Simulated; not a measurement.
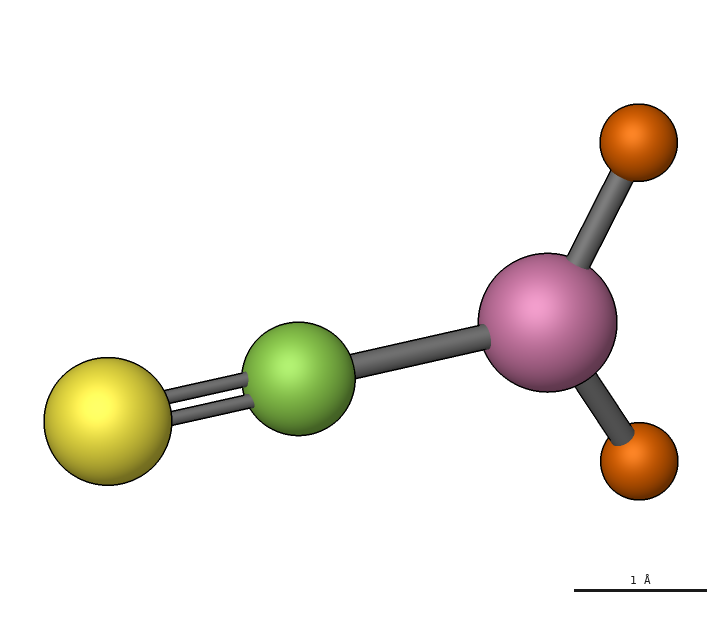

The picture shows a molecular structure as a ball-and-stick model. Multiple sticks mark multiple bonds (one Kekulé form). Colours: aluminium pink, boron green, sulfur yellow, hydrogen orange.

The computed structure is the end point of a PBE0-D4/def2-TZVP optimisation. No frequency run is at hand to confirm it as a minimum.

Describe the molecule.

It has 5 atoms: 1 aluminium, 1 boron, 2 hydrogen and 1 sulfur (AlBH₂S). Its SMILES string is `[AlH2][B]=S`. All atoms lie on one plane. Coordination: 1 Al trigonal planar; 1 B linear.

Timing: the PBE0-D4/def2-TZVP relaxation behind this (5 atoms in its input) took 9 s of wall time on 2 threads of Arm Neoverse V1. The host was shared, and the program was a development build.
